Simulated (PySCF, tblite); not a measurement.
# C₂H₆FGeN: diradical character

What do calculations give for the diradical character of C₂H₆FGeN (`C[N](C)[Ge][F]`)?

Programs: tblite 0.8.0 and PySCF 2.14.0, with routines of our own; each step states its level. All values are computed. Atoms count from 0.

## 1. The starting structure

11 atoms, charge 0, high-spin multiplicity 3; geometry from: distance geometry.

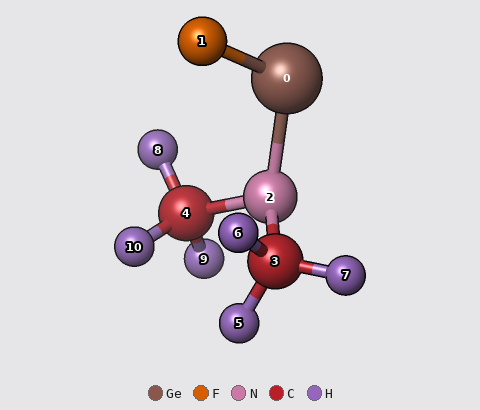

The starting geometry (germanium brown, fluorine orange, nitrogen pink, carbon red, hydrogen purple).

## 2. Geometry optimisation with GFN2-xTB, multiplicity 3

The job: settings as JSON, then the geometry in Å.

```
{"job": {"kind": "relax", "method": "GFN2-xTB"}, "charge": 0, "multiplicity": 3}
Ge     1.601400    -0.055500     1.327100
F      2.779900     0.173100     0.069900
N     -0.120000    -0.088700     0.674100
C     -0.548700     1.144000     0.068900
C     -0.377100    -1.156500    -0.277300
H     -1.399900     0.886500    -0.607700
H      0.294600     1.537900    -0.550500
H     -0.813700     1.919000     0.811500
H      0.371500    -1.978200    -0.189200
H     -1.373500    -1.569400    -0.006000
H     -0.414500    -0.812400    -1.320800
```

The run is started by

```bash
$ OMP_NUM_THREADS=1 python exch_run.py task.json out
```

This one command runs all jobs of the session in turn.

Log:

```text
step      E/eV     max force
  0    -458.37141    3.506
  1    -458.76099    2.528
  2    -459.07626    1.238
  3    -459.15087    0.860
  4    -459.23609    0.553
  5    -459.26897    0.620
  6    -459.29730    0.568
  7    -459.32415    0.505
  8    -459.33911    0.324
  9    -459.34427    0.135
 10    -459.34663    0.156
 11    -459.34906    0.177
 12    -459.35287    0.205
 13    -459.35664    0.234
 14    -459.35994    0.234
 15    -459.36346    0.230
 16    -459.36786    0.228
 17    -459.37226    0.217
 18    -459.37538    0.158
 19    -459.37680    0.113
 20    -459.37779    0.096
 21    -459.37921    0.132
 22    -459.38055    0.129
 23    -459.38142    0.074
 24    -459.38195    0.065
 25    -459.38250    0.093
 26    -459.38327    0.100
 27    -459.38414    0.085
 28    -459.38483    0.066
 29    -459.38527    0.058
 30    -459.38553    0.038
 31    -459.38566    0.026
 32    -459.38573    0.019
```

Along the way:

| step | energy from step 0 (eV) | largest force (eV/Å) |
| --- | --- | --- |
| 0 | 0.0000 | 3.5056 |
| 1 | -0.3896 | 2.5285 |
| 2 | -0.7048 | 1.2385 |
| 3 | -0.7795 | 0.8595 |
| 4 | -0.8647 | 0.5532 |
| 5 | -0.8976 | 0.6195 |
| 6 | -0.9259 | 0.5682 |
| 7 | -0.9527 | 0.5053 |
| 8 | -0.9677 | 0.3235 |
| 9 | -0.9729 | 0.1347 |
| 10 | -0.9752 | 0.1557 |
| 11 | -0.9776 | 0.1774 |
| 12 | -0.9815 | 0.2048 |
| 13 | -0.9852 | 0.2345 |
| 14 | -0.9885 | 0.2336 |
| 15 | -0.9920 | 0.2298 |
| 16 | -0.9964 | 0.2281 |
| 17 | -1.0008 | 0.2172 |
| 18 | -1.0040 | 0.1577 |
| 19 | -1.0054 | 0.1133 |
| 20 | -1.0064 | 0.0961 |
| 21 | -1.0078 | 0.1324 |
| 22 | -1.0091 | 0.1290 |
| 23 | -1.0100 | 0.0739 |
| 24 | -1.0105 | 0.0651 |
| 25 | -1.0111 | 0.0928 |
| 26 | -1.0119 | 0.0999 |
| 27 | -1.0127 | 0.0846 |
| 28 | -1.0134 | 0.0664 |
| 29 | -1.0139 | 0.0579 |
| 30 | -1.0141 | 0.0383 |
| 31 | -1.0142 | 0.0260 |
| 32 | -1.0143 | 0.0189 |

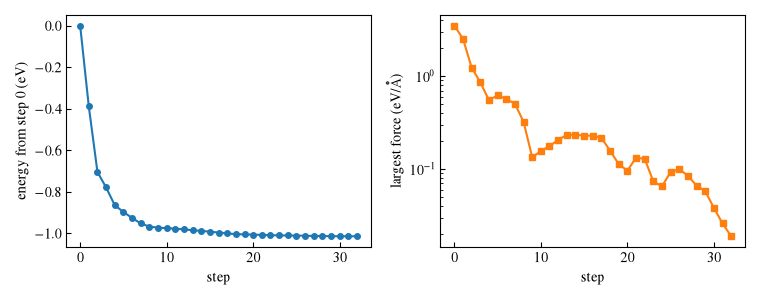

Energy and force, step by step.

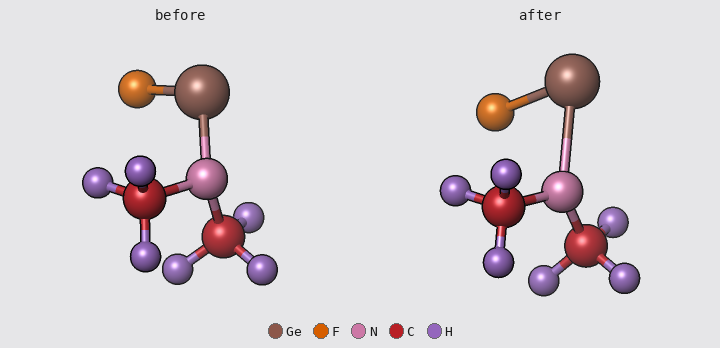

Before and after, at one scale.

Distances of close pairs at the start and the end, largest changes first:

| bond | before (Å) | after (Å) | change (Å) |
| --- | --- | --- | --- |
| Ge0–N2 | 1.841 | 2.214 | +0.373 |
| Ge0–F1 | 1.738 | 1.930 | +0.192 |
| N2–C4 | 1.453 | 1.406 | -0.047 |
| N2–C3 | 1.439 | 1.405 | -0.034 |
| C4–H8 | 1.115 | 1.091 | -0.025 |
| C3–H5 | 1.117 | 1.095 | -0.022 |
| C3–H6 | 1.118 | 1.099 | -0.019 |
| C3–H7 | 1.106 | 1.092 | -0.014 |

The end geometry stands in the next job.

## 3. Geometry optimisation at PBE0-D3(BJ)/def2-SVP, multiplicity 3

The job: settings as JSON, then the geometry in Å.

```
{"job": {"kind": "geom", "xc": "PBE0", "basis": "def2-SVP", "d3": "d3bj", "grid": 1, "mult": 3}, "charge": 0, "multiplicity": 3}
Ge     1.779745    -0.067573     1.671362
F      2.491300     0.230572    -0.098181
N     -0.095550    -0.085267     0.494626
C     -0.530968     1.162927     0.019872
C     -0.376723    -1.207501    -0.304858
H     -1.413480     1.090880    -0.625125
H      0.273153     1.622888    -0.572134
H     -0.712394     1.825287     0.868839
H      0.364860    -1.981199    -0.103132
H     -1.362606    -1.610110    -0.027623
H     -0.406490    -0.975763    -1.375574
```

Log:

```text
step   0  E = -2310.41423449  max force = 0.032697
step   1  E = -2310.42041141  max force = 0.004556
step   2  E = -2310.42067690  max force = 0.001663
step   3  E = -2310.42084675  max force = 0.001964
step   4  E = -2310.42119444  max force = 0.003860
step   5  E = -2310.42103913  max force = 0.007517
step   6  E = -2310.42149818  max force = 0.003376
step   7  E = -2310.42158060  max force = 0.001391
step   8  E = -2310.42164073  max force = 0.000894
step   9  E = -2310.42170097  max force = 0.002672
step  10  E = -2310.42178512  max force = 0.003734
step  11  E = -2310.42190341  max force = 0.002360
step  12  E = -2310.42192621  max force = 0.001272
step  13  E = -2310.42193679  max force = 0.000167
optimisation converged
```

It took 5.9 min on 1 thread of Intel Xeon at 2.50GHz, shared host; peak memory 0.51 GiB.

The steps of the relaxation: (the energy doesn't fall at every step)

| step | energy from step 0 (eV) | largest force component (eV/Å) |
| --- | --- | --- |
| 0 | 0.0000 | 1.6813 |
| 1 | -0.1681 | 0.2343 |
| 2 | -0.1753 | 0.0855 |
| 3 | -0.1799 | 0.1010 |
| 4 | -0.1894 | 0.1985 |
| 5 | -0.1852 | 0.3865 |
| 6 | -0.1977 | 0.1736 |
| 7 | -0.1999 | 0.0715 |
| 8 | -0.2015 | 0.0460 |
| 9 | -0.2032 | 0.1374 |
| 10 | -0.2055 | 0.1920 |
| 11 | -0.2087 | 0.1214 |
| 12 | -0.2093 | 0.0654 |
| 13 | -0.2096 | 0.0086 |

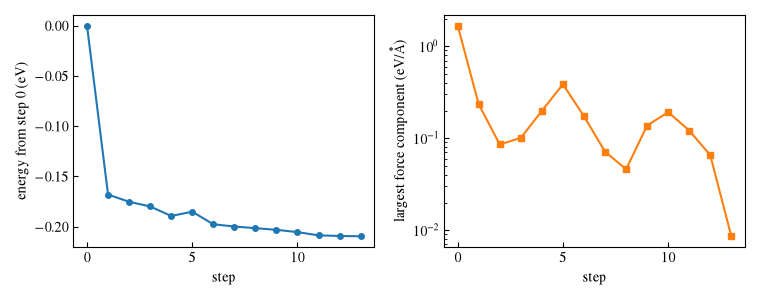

Energy and largest force along the relaxation.

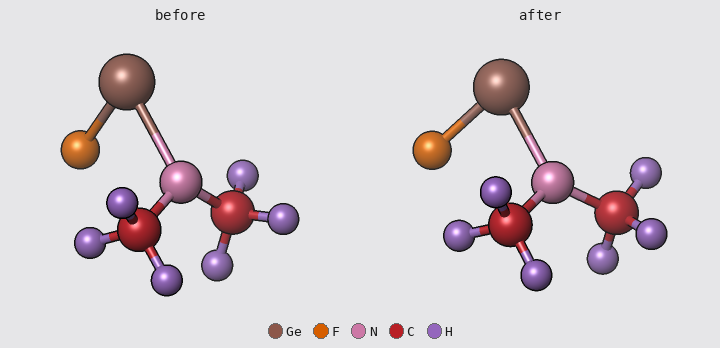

Before and after, at one scale.

Distances of close pairs at the start and the end, largest changes first:

| bond | before (Å) | after (Å) | change (Å) |
| --- | --- | --- | --- |
| Ge0–F1 | 1.930 | 1.808 | -0.122 |
| Ge0–N2 | 2.214 | 2.174 | -0.040 |
| N2–C3 | 1.405 | 1.423 | +0.018 |
| N2–C4 | 1.406 | 1.422 | +0.016 |
| C4–H10 | 1.096 | 1.108 | +0.013 |
| C3–H7 | 1.092 | 1.104 | +0.012 |
| C4–H8 | 1.091 | 1.098 | +0.008 |
| C3–H6 | 1.099 | 1.107 | +0.007 |

The final coordinates are the input of the step that follows.

| at the end point | value |
| --- | --- |
| point group (found at 0.08 Å tolerance) | C1 |
| dipole moment (D) | n/a |
| ⟨S²⟩ | 2.010 |

## 4. Geometry optimisation at PBE0-D3(BJ)/def2-SVP, multiplicity 1 (broken symmetry allowed)

The job: settings as JSON, then the geometry in Å.

```
{"job": {"kind": "geom", "xc": "PBE0", "basis": "def2-SVP", "d3": "d3bj", "grid": 1, "mult": 1, "from_first": true, "bs": true}, "charge": 0, "multiplicity": 1}
Ge     1.984990    -0.261652     1.368551
F      2.530072     0.752981    -0.025315
N      0.067199    -0.159061     0.350863
C     -0.396033     1.144173     0.018106
C     -0.561803    -1.277458    -0.263032
H     -1.321359     1.149445    -0.579745
H      0.426523     1.647798    -0.524690
H     -0.531418     1.724852     0.947684
H     -0.158967    -2.215692     0.141106
H     -1.659105    -1.244047    -0.130990
H     -0.369252    -1.256197    -1.354467
```

Log:

```text
step   0  E = -2310.45541329  max force = 0.060942
step   1  E = -2310.48790181  max force = 0.036479
step   2  E = -2310.49750661  max force = 0.060486
step   3  E = -2310.50972060  max force = 0.011021
step   4  E = -2310.51213029  max force = 0.004089
step   5  E = -2310.51270310  max force = 0.003428
step   6  E = -2310.51311234  max force = 0.002347
step   7  E = -2310.51336881  max force = 0.002241
step   8  E = -2310.51374969  max force = 0.003140
step   9  E = -2310.51436644  max force = 0.007318
step  10  E = -2310.51509469  max force = 0.008631
step  11  E = -2310.51678321  max force = 0.004135
step  12  E = -2310.51727228  max force = 0.005476
step  13  E = -2310.51785755  max force = 0.002338
step  14  E = -2310.51797190  max force = 0.001674
step  15  E = -2310.51804941  max force = 0.000576
step  16  E = -2310.51805225  max force = 0.000247
optimisation converged
```

It took 6.7 min on 1 thread of Intel Xeon at 2.50GHz, shared host; peak memory 0.48 GiB.

The steps of the relaxation:

| step | energy from step 0 (eV) | largest force component (eV/Å) |
| --- | --- | --- |
| 0 | 0.0000 | 3.1338 |
| 1 | -0.8841 | 1.8758 |
| 2 | -1.1454 | 3.1103 |
| 3 | -1.4778 | 0.5667 |
| 4 | -1.5433 | 0.2103 |
| 5 | -1.5589 | 0.1763 |
| 6 | -1.5701 | 0.1207 |
| 7 | -1.5771 | 0.1152 |
| 8 | -1.5874 | 0.1615 |
| 9 | -1.6042 | 0.3763 |
| 10 | -1.6240 | 0.4438 |
| 11 | -1.6700 | 0.2126 |
| 12 | -1.6833 | 0.2816 |
| 13 | -1.6992 | 0.1202 |
| 14 | -1.7023 | 0.0861 |
| 15 | -1.7044 | 0.0296 |
| 16 | -1.7045 | 0.0127 |

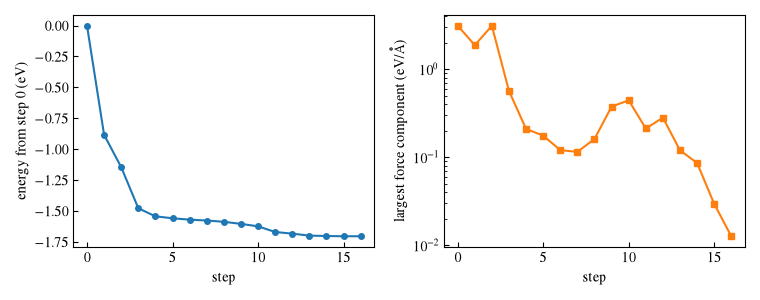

Energy and largest force along the relaxation.

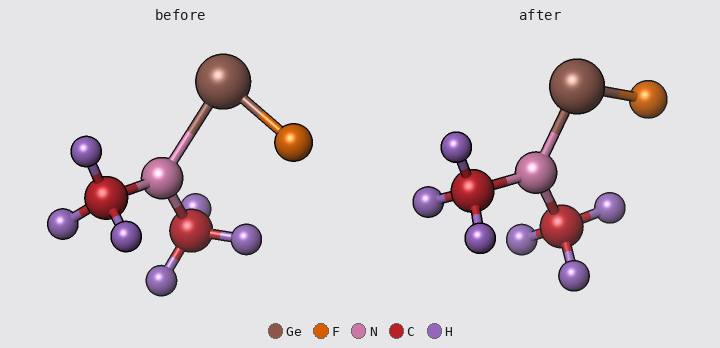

The geometry before (left) and after (right).

Distances of close pairs at the start and the end, largest changes first:

| bond | before (Å) | after (Å) | change (Å) |
| --- | --- | --- | --- |
| Ge0–N2 | 2.174 | 1.827 | -0.346 |
| Ge0–F1 | 1.808 | 1.774 | -0.034 |
| N2–C3 | 1.423 | 1.442 | +0.019 |
| N2–C4 | 1.422 | 1.441 | +0.018 |
| C3–H7 | 1.104 | 1.098 | -0.007 |
| C4–H8 | 1.098 | 1.103 | +0.005 |
| C3–H5 | 1.102 | 1.106 | +0.004 |
| C4–H10 | 1.108 | 1.106 | -0.002 |

Final coordinates:

```xyz
11
C2H6FGeN
Ge    1.8188   -0.4832    1.0590
F     2.2319    1.2242    1.3056
N     0.2641   -0.1761    0.1490
C    -0.2796    1.1223   -0.1637
C    -0.5218   -1.2903   -0.3166
H    -1.2856    1.2511    0.2779
H    -0.3800    1.2608   -1.2567
H     0.3823    1.9044    0.2299
H    -0.0447   -2.2449   -0.0390
H    -1.5385   -1.2843    0.1196
H    -0.6361   -1.2790   -1.4169
```

| at the end point | value |
| --- | --- |
| point group (found at 0.08 Å tolerance) | Cs |
| dipole moment (D) | n/a |
| ⟨S²⟩ | 0.000 |

## 5. Diradical character: CASSCF and SC-NEVPT2/def2-SVP (2,2), geometry of multiplicity 3

The job, as its differences from that of step 4:

```diff
@@ -1,2 +1,2 @@
-{"job": {"kind": "geom", "xc": "PBE0", "basis": "def2-SVP", "d3": "d3bj", "grid": 1, "mult": 1, "from_first": true, "bs": true}, "charge": 0, "multiplicity": 1}
+{"job": {"kind": "cas", "basis": "def2-SVP", "active": "magnetic"}, "charge": 0, "high_spin_multiplicity": 3}
 Ge     1.984990    -0.261652     1.368551
```

Level: CASSCF and SC-NEVPT2/def2-SVP spin states, gas phase.

Log:

```text
start orbitals: natural orbitals of the high-spin HF determinant (converged)
active space: 2 electrons in 2 orbitals, 32 closed; orbitals optimised for multiplicities 3 1
macro   0  E = -2308.0082320183  dE =  0.000e+00  |g| = 5.200e-02
macro   1  E = -2308.0088990648  dE = -6.670e-04  |g| = 2.184e-02
macro   2  E = -2308.0090791776  dE = -1.801e-04  |g| = 1.080e-02
macro   3  E = -2308.0091111613  dE = -3.198e-05  |g| = 5.712e-03
macro   4  E = -2308.0091361811  dE = -2.502e-05  |g| = 4.004e-03
macro   5  E = -2308.0091435671  dE = -7.386e-06  |g| = 2.330e-03
macro   6  E = -2308.0091457458  dE = -2.179e-06  |g| = 1.089e-03
macro   7  E = -2308.0091462990  dE = -5.532e-07  |g| = 6.102e-04
macro   8  E = -2308.0091464540  dE = -1.550e-07  |g| = 4.277e-04
macro   9  E = -2308.0091465195  dE = -6.545e-08  |g| = 2.581e-04
CASSCF converged, mean energy = -2308.0091465195
2S+1 = 3  root 0  E(CAS) = -2308.00447661  E(NEVPT2) = -2308.82646798  occupations 1.000 1.000
2S+1 = 1  root 0  E(CAS) = -2308.01381643  E(NEVPT2) = -2308.84268416  occupations 1.424 0.576
2S+1 = 1  root 1  E(CAS) = -2307.86350250  E(NEVPT2) = -2308.91143164  occupations 1.994 0.006
2S+1 = 1  root 2  E(CAS) = -2307.57956618  E(NEVPT2) = -2308.57444533  occupations 2.000 0.000
D(spin-spin) = -0.0911 cm-1, E/D = 0.133
D(spin-orbit) = -0.0116 cm-1, D(total) = -0.0864 cm-1, E/D = 0.077
```

Run time: 17 s. Hardware: 1 thread of Intel Xeon at 2.50GHz, shared host; peak memory 0.48 GiB.

J and the spin gap of this run are not to be taken as properties: root 1 of multiplicity 1 falls 43 kcal/mol below the states compared once NEVPT2 is added, so the orbitals were not made for the lowest state.

Mulliken spin populations of the high-spin state:

| atom | value (e) |
| --- | --- |
| Ge0 | 0.98 |
| F1 | 0.02 |
| N2 | 0.91 |
| C3 | 0.00 |
| C4 | 0.01 |
| H5 | 0.00 |
| H6 | 0.02 |
| H7 | 0.02 |
| H8 | 0.01 |
| H9 | 0.01 |
| H10 | 0.02 |

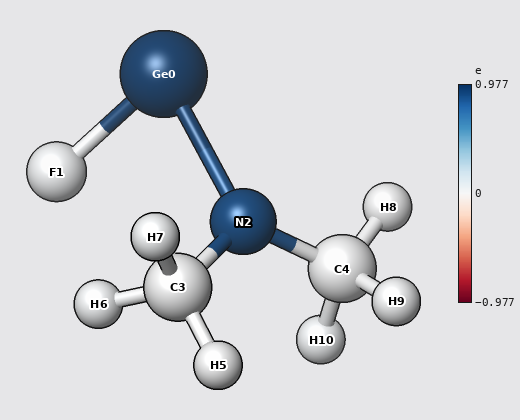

Mulliken spin populations of the high-spin state, as colours on the atoms.

## 6. Diradical character: CASSCF and SC-NEVPT2/def2-SVP (4,4), geometry of multiplicity 3

The job, as its differences from that of step 5:

```diff
@@ -1,2 +1,2 @@
-{"job": {"kind": "cas", "basis": "def2-SVP", "active": "magnetic"}, "charge": 0, "high_spin_multiplicity": 3}
+{"job": {"kind": "cas", "basis": "def2-SVP", "active": "natural", "max": 8, "thr": 0.006, "orbitals": "average"}, "charge": 0, "high_spin_multiplicity": 3}
 Ge     1.984990    -0.261652     1.368551
```

With the program's defaults for keys left out, this is: CASSCF and SC-NEVPT2/def2-SVP spin states, gas phase.

Log:

```text
start orbitals: natural orbitals of the high-spin HF determinant (converged)
active space: 4 electrons in 4 orbitals, 31 closed; orbitals optimised for multiplicities 3 1
macro   0  E = -2308.0187036678  dE =  0.000e+00  |g| = 5.824e-02
macro   1  E = -2308.0211344589  dE = -2.431e-03  |g| = 2.555e-02
macro   2  E = -2308.0217927134  dE = -6.583e-04  |g| = 1.329e-02
macro   3  E = -2308.0219183723  dE = -1.257e-04  |g| = 6.671e-03
macro   4  E = -2308.0219710971  dE = -5.272e-05  |g| = 3.103e-03
macro   5  E = -2308.0220077071  dE = -3.661e-05  |g| = 3.669e-03
macro   6  E = -2308.0220588416  dE = -5.113e-05  |g| = 5.004e-03
macro   7  E = -2308.0221148138  dE = -5.597e-05  |g| = 5.794e-03
macro   8  E = -2308.0221779514  dE = -6.314e-05  |g| = 6.357e-03
macro   9  E = -2308.0222349648  dE = -5.701e-05  |g| = 5.961e-03
macro  10  E = -2308.0222809457  dE = -4.598e-05  |g| = 4.684e-03
macro  11  E = -2308.0223023664  dE = -2.142e-05  |g| = 3.166e-03
macro  12  E = -2308.0223109767  dE = -8.610e-06  |g| = 1.630e-03
macro  13  E = -2308.0223124679  dE = -1.491e-06  |g| = 9.581e-04
macro  14  E = -2308.0223128611  dE = -3.932e-07  |g| = 4.735e-04
macro  15  E = -2308.0223129407  dE = -7.953e-08  |g| = 2.613e-04
CASSCF converged, mean energy = -2308.0223129407
2S+1 = 3  root 0  E(CAS) = -2308.01753796  E(NEVPT2) = -2308.82323669  occupations 1.966 1.000 1.000 0.034
2S+1 = 3  root 1  E(CAS) = -2307.84945058  E(NEVPT2) = -2308.68917346  occupations 1.586 1.052 0.697 0.665
2S+1 = 1  root 0  E(CAS) = -2308.02708792  E(NEVPT2) = -2308.84118312  occupations 1.969 1.458 0.544 0.030
2S+1 = 1  root 1  E(CAS) = -2307.88849957  E(NEVPT2) = -2308.88762436  occupations 1.988 1.958 0.036 0.019
2S+1 = 1  root 2  E(CAS) = -2307.84413153  E(NEVPT2) = -2308.68068252  occupations 1.589 1.025 0.722 0.664
D(spin-spin) = -0.1018 cm-1, E/D = 0.118
D(spin-orbit) = -0.4062 cm-1, D(total) = -0.3438 cm-1, E/D = 0.141
```

Wall time 14 s (1 thread of Intel Xeon at 2.50GHz, shared host); peak memory 0.48 GiB.

J and the spin gap of this run are not to be taken as properties: root 1 of multiplicity 1 falls 29 kcal/mol below the states compared once NEVPT2 is added, so the orbitals were not made for the lowest state.

(Part 1 of 4 ends here.)
